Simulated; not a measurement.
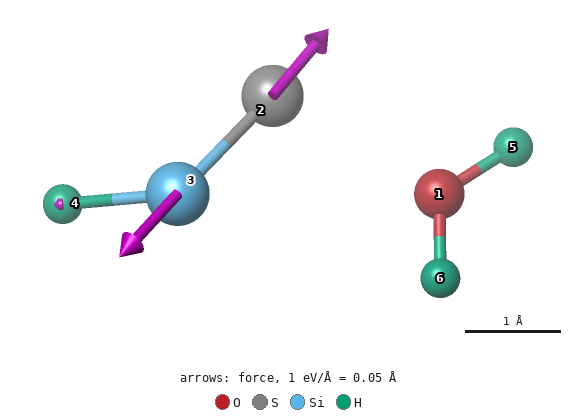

Starting geometry of SiH$_{3}$SO (charge +1) with the computed forces as purple arrows. A ball-and-stick model, seen at a tilt.

The calculation used RKS PBE-D4/def2-SVP.

The input:
```yaml
crystal:
  periodic: [false, false, false]
  atoms:
    - {symbol: O, position_ang: [0.876031, 0.757246, -0.066616]}
    - {symbol: S, position_ang: [0.007581, -1.012269, -0.588141]}
    - {symbol: Si, position_ang: [-1.476442, -0.819556, 0.050005]}
    - {symbol: H, position_ang: [-1.851321, -2.011860, 0.724006]}
    - {symbol: H, position_ang: [1.752537, 0.908363, -0.453657]}
    - {symbol: H, position_ang: [0.377685, 1.393409, 0.469899]}
basis:
  gaussian: {orbitals: def2-SVP}
total_charge: 1
hamiltonian: {xc: pbe, dispersion: d4}
relax: {f_tol: 0.03, max_steps: 250}
```

Launched with:
```bash
dft run in.yaml --threads 2 --pin off --events-out ev --progress --plain --max-ram 4352MiB
```

Q: What follows when this structure is relaxed?

A: It isn't relaxed: the largest force vector, on S2, is 21.01 eV/Å. The final displacements run against the starting forces (cosine between the two patterns −0.62). The energy falls by 147.6 kcal/mol in 30 geometry steps. The largest force component goes from 19 to 0.014 eV/Å. The largest move after the best rigid fit is that of S2, 1.77 Å. Largest moves by element: S 1.77 Å, Si 1.33 Å, H 1.00 Å, O 0.23 Å. Some distances before and after: Si3–H4 1.420 → 2.564 Å, S2–H4 2.485 → 1.368 Å, O1–Si3 2.834 → 1.952 Å, O1–S2 2.039 → 2.905 Å. New bonds form: O1–Si3 (2.83 → 1.95 Å), S2–H4 (2.49 → 1.37 Å). Bonds break: Si3–H4 (1.42 → 2.56 Å). Among the angles between lasting bonds that change: H5–O1–H6 125.6° → 109.4°. The run took 10 s on 2 threads of AMD EPYC 9R45 96-Core (shared host).
